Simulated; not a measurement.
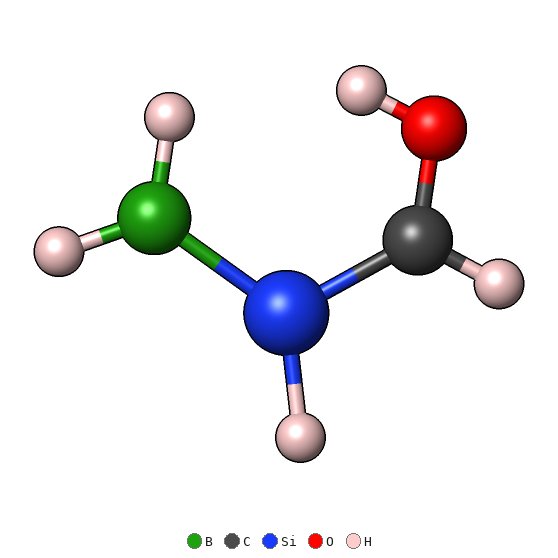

Computed geometry: PBE0-D4/def2-TZVP optimisation. No frequency run is at hand to confirm it as a minimum.

> Count the atoms of each element.

CH₅BOSi, 9 atoms: 1 carbon, 5 hydrogen, 1 boron, 1 oxygen and 1 silicon.

> Give the symmetry (Schoenflies symbol).

Cs.

More results for the same structure follow; atom numbers are the same in all pictures, views and colours differ.

## Dipole moment

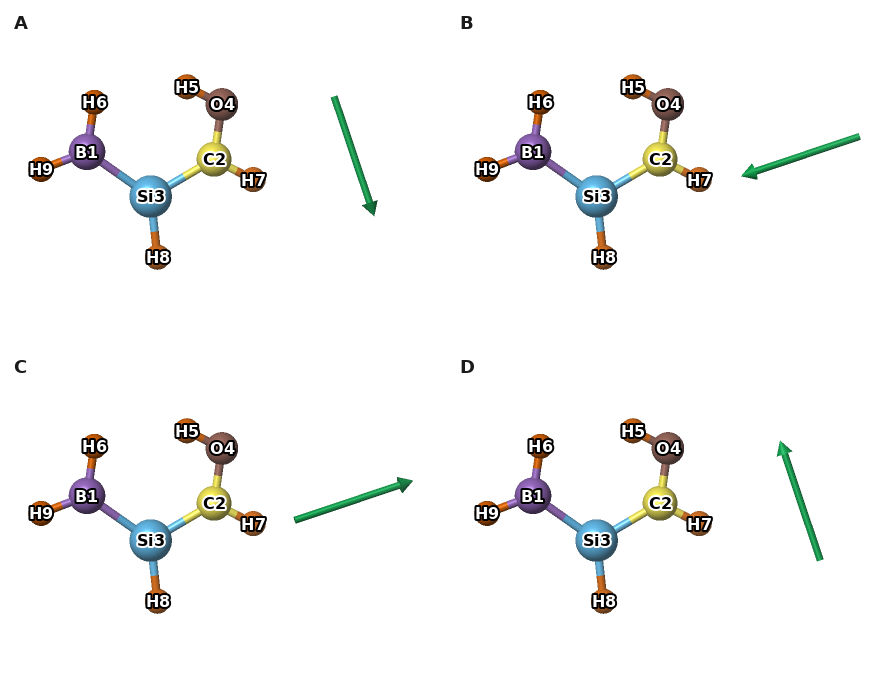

The same molecule four times, each with an arrow. No frequency run is at hand to confirm it as a minimum. Level of theory: RKS PBE0-D4/def2-TZVP.

> Which arrow points along the dipole moment, from the negative to the positive end?

C. The dipole moment is 0.67 D; it points from the side of H9 to the side of H7 (the outermost atoms at the two ends).

## Electronic properties

No frequency run is at hand to confirm it as a minimum. Level of theory: RKS PBE0-D4/def2-TZVPP.

> What is the dispersion correction?

−13.9 kJ/mol.

> Give the LUMO energy (Kohn–Sham orbital) at this level.

−2.66 eV.

> Estimate the HOMO energy (Kohn–Sham orbital).

−6.11 eV.

## Charges

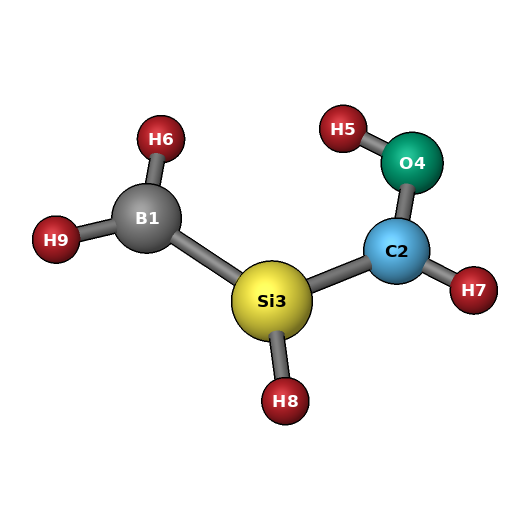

The questions are on Mulliken charges. No frequency run is at hand to confirm it as a minimum. Level of theory: RKS PBE0-D4/def2-TZVP.

Give the Mulliken charges atom by atom.

```tsv
atom	value (e)
B1	−0.14
C2	−0.05
Si3	0.00
O4	−0.32
H5	0.34
H6	−0.01
H7	0.14
H8	0.01
H9	0.03
```

Mulliken values depend strongly on the basis set and can even reverse the polarity of a bond.

Wall time of the runs with 9 atoms in the input: PBE0-D4/def2-TZVPP, 3.7 s; PBE0-D4/def2-TZVP, 38 s. They ran on 2 threads of Arm Neoverse V1. Launch command: `dft run in.yaml --threads 2 --pin off --events-out ev --progress --plain --max-ram 4352MiB`. The times give a sense of scale, and aren't a controlled comparison. The hosts were shared, and the program was a development build.
